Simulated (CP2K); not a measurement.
# C4H5N (3-butenenitrile): PBE0/TZV2P-MOLOPT-PBE0-GTH (core potential)

What is the energy change on altering one bond length of C4H5N (3-butenenitrile) at PBE0/TZV2P-MOLOPT-PBE0-GTH (core potential)? 

The results are computed with CP2K 2026.2.

1 further run of the same task is left out (set aside as unsound or not needed).

### 1 The molecule

C4H5N: 10 atoms, total charge 0, spin state singlet. As SMILES, `C=CCC#N`. The shape is that of a PBE0-D4/def2-TZVP optimisation. This is one conformer, not always the lowest.

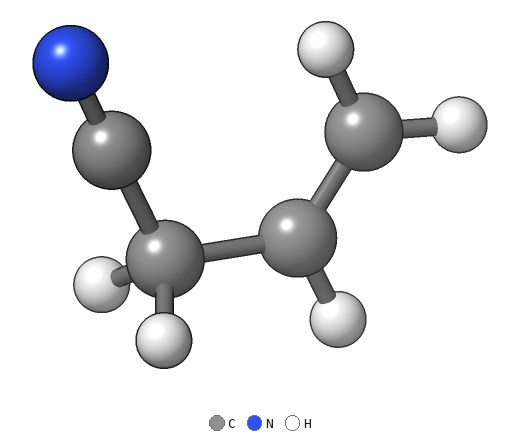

The structure, seen from a chosen angle (carbon grey, nitrogen blue, hydrogen white).

### 2 A single-point energy at PBE0/TZV2P-MOLOPT-PBE0-GTH (core potential)

Contents of molecule.xyz:

```xyz
10

C     -1.129800    -0.688300    -0.726400
C     -0.331500    -0.736700     0.326700
C      0.719500     0.278700     0.674500
C      0.811600     1.377200    -0.272100
N      0.873900     2.238900    -1.029700
H     -1.078900     0.123300    -1.444900
H     -1.863000    -1.465500    -0.902800
H     -0.403000    -1.561200     1.030500
H      0.524400     0.697000     1.668600
H      1.702000    -0.202800     0.738800
```

Contents of gas.inp:

```
&GLOBAL
    PROJECT_NAME gas
    RUN_TYPE ENERGY
    PRINT_LEVEL MEDIUM
&END GLOBAL
&FORCE_EVAL
    METHOD QUICKSTEP
    &DFT
        BASIS_SET_FILE_NAME BASIS_MOLOPT_UZH
        BASIS_SET_FILE_NAME BASIS_ADMM_UZH
        POTENTIAL_FILE_NAME POTENTIAL_UZH
        &QS
            METHOD GPW
            EPS_DEFAULT 1.0E-10
        &END QS
        &MGRID
            CUTOFF 400
            REL_CUTOFF 50
            NGRIDS 4
        &END MGRID
        &POISSON
            PERIODIC NONE
            POISSON_SOLVER MULTIPOLE
        &END POISSON
        &SCF
            SCF_GUESS ATOMIC
            EPS_SCF 1.0E-06
            MAX_SCF 80
            ADDED_MOS 5
            &DIAGONALIZATION
                ALGORITHM STANDARD
            &END DIAGONALIZATION
            &MIXING
                METHOD DIRECT_P_MIXING
                ALPHA 0.4
            &END MIXING
        &END SCF
        &XC
            &XC_FUNCTIONAL
                &PBE
                    SCALE_X 0.75
                    SCALE_C 1.0
                &END PBE
            &END XC_FUNCTIONAL
            ! exact exchange
            &HF
                FRACTION 0.25
                &SCREENING
                    EPS_SCHWARZ 1.0E-09
                &END SCREENING
                &MEMORY
                    MAX_MEMORY 1050
                &END MEMORY
            &END HF
        &END XC
        &AUXILIARY_DENSITY_MATRIX_METHOD
            ADMM_TYPE ADMMS
            EXCH_CORRECTION_FUNC PBEX
        &END AUXILIARY_DENSITY_MATRIX_METHOD
        ! extra output
        &PRINT
            &MOMENTS
                PERIODIC F
                REFERENCE COM
                MAX_MOMENT 1
            &END MOMENTS
            &MO ON
                ENERGIES T
                OCCUPATION_NUMBERS T
                NDIGITS 6
                &EACH
                    QS_SCF 0
                &END EACH
                ADD_LAST NUMERIC
            &END MO
            &HIRSHFELD OFF
            &END HIRSHFELD
        &END PRINT
    &END DFT
    ! structure
    &SUBSYS
        &CELL
            ABC 10.6 10.8 10.1
            PERIODIC NONE
        &END CELL
        &TOPOLOGY
            COORD_FILE_NAME molecule.xyz
            COORD_FILE_FORMAT XYZ
            &CENTER_COORDINATES
            &END CENTER_COORDINATES
        &END TOPOLOGY
        &KIND C
            BASIS_SET ORB TZV2P-MOLOPT-PBE0-GTH-q4
            BASIS_SET AUX_FIT admm-tzp-q4
            POTENTIAL GTH-PBE0-q4
        &END KIND
        &KIND N
            BASIS_SET ORB TZV2P-MOLOPT-PBE0-GTH-q5
            BASIS_SET AUX_FIT admm-tzp-q5
            POTENTIAL GTH-PBE0-q5
        &END KIND
        &KIND H
            BASIS_SET ORB TZV2P-MOLOPT-PBE0-GTH-q1
            BASIS_SET AUX_FIT admm-tzp-q1
            POTENTIAL GTH-PBE0-q1
        &END KIND
    &END SUBSYS
&END FORCE_EVAL
```

Run with:

```
$ OMP_NUM_THREADS=1 cp2k.psmp gas.inp > gas.out
```

Log:

```text
CP2K| version string:                                       CP2K version 2026.2
[...]
 GLOBAL| Method name                                                        CP2K
[...]
 GLOBAL| Run type                                                         ENERGY
[...]
 DFT| Spin restricted Kohn-Sham (RKS) calculation                            RKS
 DFT| Multiplicity                                                             1
[...]
 DFT| Charge                                                                   0
[...]
 FUNCTIONAL| PBE:
 QS| Method:                                                                 GPW
[...]
 QS| Density cutoff [a.u.]:                                                200.0
[...]
 QS| Relative density cutoff [a.u.]:                                        25.0
[...]
                             - Atoms:                                         10
[...]
                             - Spherical basis functions:                    215
[...]
 Number of electrons:                                                         26
[...]
     1 P_Mix/Diag. 0.40E+00    4.4     2.30449665       -32.4751294294 -3.25E+01
[...]
    16 DIIS/Diag.  0.15E-05    2.7     0.00000063       -35.6172332866 -2.83E-10
  *** SCF run converged in    16 steps ***
[...]
  Overlap energy of the core charge distribution:               0.00001205178477
  Self energy of the core charge distribution:                -84.93916045901430
  Core Hamiltonian energy:                                     26.16788839465493
  Hartree energy:                                              34.31905174202520
  Exchange-correlation energy:                                 -8.60931238148502
  Hartree-Fock Exchange energy:                                -2.55571263455818
  Total energy:                                               -35.61723328659262
[...]
                     Mulliken Population Analysis
 #  Atom  Element  Kind  Atomic population                           Net charge
       1     C        1          4.104506                             -0.104506
       2     C        1          4.041322                             -0.041322
       3     C        1          4.146630                             -0.146630
       4     C        1          3.939606                              0.060394
       5     N        2          5.166654                             -0.166654
       6     H        3          0.919407                              0.080593
       7     H        3          0.934025                              0.065975
       8     H        3          0.935051                              0.064949
       9     H        3          0.906208                              0.093792
      10     H        3          0.906590                              0.093410
 # Total charge                             26.000000                 -0.000000
[...]
  Dipole moment [Debye]
    X= -0.3051968E+00 Y= -0.3032927E+01 Z=  0.2534803E+01  Total=      3.9644697
 ENERGY| Total FORCE_EVAL ( QS ) energy [hartree]            -35.617233286592615
[...]
```

It took 46 s on 1 thread of Arm Neoverse V2, shared host; peak memory 1.1 GiB.

### 3 The distorted shape

Contents of molecule.inp:

```
&FORCE_EVAL
 METHOD Quickstep
 &DFT
  BASIS_SET_FILE_NAME BASIS_MOLOPT_UZH
  BASIS_SET_FILE_NAME BASIS_ADMM_UZH
  POTENTIAL_FILE_NAME POTENTIAL_UZH
  &QS
   METHOD GPW
   EPS_DEFAULT 1.0E-10
  &END QS
  &MGRID
   CUTOFF 400
   REL_CUTOFF 50
   NGRIDS 4
  &END MGRID
  &POISSON
   PERIODIC NONE
   POISSON_SOLVER MULTIPOLE
  &END POISSON
  &SCF
   SCF_GUESS ATOMIC
   EPS_SCF 1.0E-06
   MAX_SCF 150
   ADDED_MOS 10
   &DIAGONALIZATION
    ALGORITHM STANDARD
   &END DIAGONALIZATION
   &MIXING
    METHOD DIRECT_P_MIXING
    ALPHA 0.4
   &END MIXING
  &END SCF
  &XC
   &XC_FUNCTIONAL
    &PBE
     SCALE_X 0.75
     SCALE_C 1.0
    &END PBE
   &END XC_FUNCTIONAL
   &HF
    FRACTION 0.25
    &SCREENING
     EPS_SCHWARZ 1.0E-09
    &END SCREENING
    &MEMORY
     MAX_MEMORY 1050
    &END MEMORY
   &END HF
  &END XC
  &AUXILIARY_DENSITY_MATRIX_METHOD
   ADMM_TYPE ADMMS
   EXCH_CORRECTION_FUNC PBEX
  &END AUXILIARY_DENSITY_MATRIX_METHOD
  &PRINT
   &MOMENTS
    PERIODIC F
    REFERENCE COM
    MAX_MOMENT 1
   &END MOMENTS
   &MO ON
    ENERGIES T
    OCCUPATION_NUMBERS T
    NDIGITS 6
    &EACH
     QS_SCF 0
    &END EACH
    ADD_LAST NUMERIC
   &END MO
   &HIRSHFELD OFF
   &END HIRSHFELD
  &END PRINT
 &END DFT
 &SUBSYS
  &CELL
   ABC 10.6 10.8 10.3
   PERIODIC NONE
  &END CELL
  &COORD
   C     -1.145071    -0.931794    -0.510838
   C     -0.346771    -0.980194     0.542262
   C      0.704229     0.035206     0.890062
   C      0.796329     1.133706    -0.056538
   N      0.858629     1.995406    -0.814138
   H     -1.078900     0.123300    -1.444900
   H     -1.878271    -1.708994    -0.687238
   H     -0.418271    -1.804694     1.246062
   H      0.509129     0.453506     1.884162
   H      1.686729    -0.446294     0.954362
  &END COORD
  &TOPOLOGY
   &CENTER_COORDINATES
   &END CENTER_COORDINATES
  &END TOPOLOGY
  &KIND C
   BASIS_SET ORB TZV2P-MOLOPT-PBE0-GTH-q4
   BASIS_SET AUX_FIT admm-tzp-q4
   POTENTIAL GTH-PBE0-q4
  &END KIND
  &KIND N
   BASIS_SET ORB TZV2P-MOLOPT-PBE0-GTH-q5
   BASIS_SET AUX_FIT admm-tzp-q5
   POTENTIAL GTH-PBE0-q5
  &END KIND
  &KIND H
   BASIS_SET ORB TZV2P-MOLOPT-PBE0-GTH-q1
   BASIS_SET AUX_FIT admm-tzp-q1
   POTENTIAL GTH-PBE0-q1
  &END KIND
 &END SUBSYS
&END FORCE_EVAL

&GLOBAL
 PROJECT molecule
 RUN_TYPE ENERGY
 PRINT_LEVEL MEDIUM
&END GLOBAL
```

Run with:

```
$ OMP_NUM_THREADS=1 cp2k.psmp molecule.inp > molecule.out
```

Log (excerpt; [...] marks lines left out):

```text
CP2K| version string:                                       CP2K version 2026.2
[...]
 GLOBAL| Method name                                                        CP2K
[...]
 GLOBAL| Run type                                                         ENERGY
[...]
 DFT| Spin restricted Kohn-Sham (RKS) calculation                            RKS
 DFT| Multiplicity                                                             1
[...]
 DFT| Charge                                                                   0
[...]
 FUNCTIONAL| PBE:
 QS| Method:                                                                 GPW
[...]
 QS| Density cutoff [a.u.]:                                                200.0
[...]
 QS| Relative density cutoff [a.u.]:                                        25.0
[...]
                             - Atoms:                                         10
[...]
                             - Spherical basis functions:                    215
[...]
 Number of electrons:                                                         26
[...]
     1 P_Mix/Diag. 0.40E+00    4.3     2.14661299       -32.5498265552 -3.25E+01
[...]
    16 DIIS/Diag.  0.88E-06    2.7     0.00000090       -35.5775679297 -4.25E-11
  *** SCF run converged in    16 steps ***
[...]
  Overlap energy of the core charge distribution:               0.00001164920084
  Self energy of the core charge distribution:                -84.93916045901430
  Core Hamiltonian energy:                                     25.91975045323030
  Hartree energy:                                              34.51272304997308
  Exchange-correlation energy:                                 -8.54071871346068
  Hartree-Fock Exchange energy:                                -2.53017390967843
  Total energy:                                               -35.57756792974919
[...]
                     Mulliken Population Analysis
 #  Atom  Element  Kind  Atomic population                           Net charge
       1     C        1          4.163506                             -0.163506
       2     C        1          4.032121                             -0.032121
       3     C        1          4.143374                             -0.143374
[...]
  Dipole moment [Debye]
    X= -0.2748897E+00 Y= -0.3062144E+01 Z=  0.2598960E+01  Total=      4.0257773
 ENERGY| Total FORCE_EVAL ( QS ) energy [hartree]            -35.577567929749186
[...]
```

It took 46 s on 1 thread of Arm Neoverse V2, shared host; peak memory 1.1 GiB.

### 4 Outcome

Level: PBE0/TZV2P-MOLOPT-PBE0-GTH (core potential).

| quantity | value |
| --- | --- |
| first shape: total energy | -35.61723 Eh |
| first shape: dipole moment | 3.96 D |
| first shape: HOMO energy | -8.11 eV |
| first shape: LUMO energy | -0.17 eV |
| first shape: HOMO–LUMO gap | 7.95 eV |
| distorted shape: total energy | -35.57757 Eh |
| distorted shape: dipole moment | 4.03 D |
| distorted shape: HOMO energy | -8.13 eV |
| distorted shape: LUMO energy | -0.15 eV |
| distorted shape: HOMO–LUMO gap | 7.99 eV |
| energy change with the C1–H6 bond stretched from 1.085 to 1.411 Å | 1.079 eV |

In words: With the C1–H6 bond stretched from 1.085 to 1.411 Å the energy rises by 1.08 eV (25 kcal/mol).
